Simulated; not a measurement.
# Layer-resolved density of states of O/Ni(110)

The density of states of O/Ni(110), projected onto the atoms of each layer (PBE, 5 × 6 k-points in the plane). Symbols along the top name the layers, the dashed line is the Fermi level. The brightest or darkest 1 % of values share one colour.

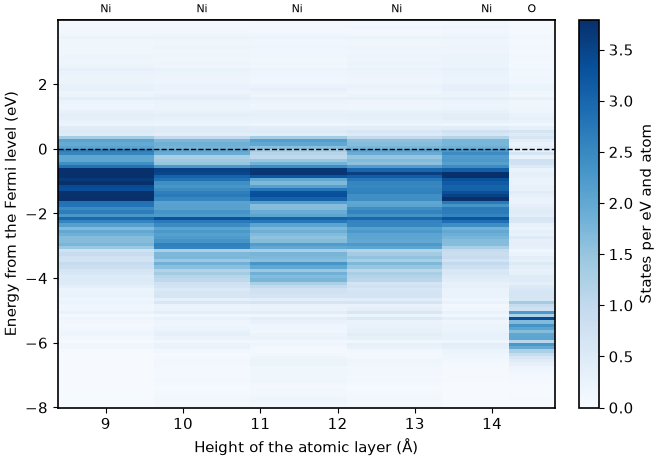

The filled O states in this window gather around −5.4 eV: 51 % of them lie within 0.75 eV of it. Within 1 eV of the Fermi level the Ni layer at 9.0 Å has the most states, 2.07 per eV and atom, and the O layer at 14.5 Å (one atom a cell, where full layers have four) the fewest, 0.42. There is one O atom to 35.0 Å² of surface. O sits on the upper face alone, in hollows; whether it would rather sit elsewhere isn't told here. The lower face is bare.

Unless a measurement is named, the values are calculated.

Cost of the run (relaxation of atoms and DOS, PBE, spin-polarised, Ni20O, 21 atoms, k-mesh 5×6×1, cutoff 420 eV): 30 min of wall time on 4 threads of Arm Neoverse V1, shared host.
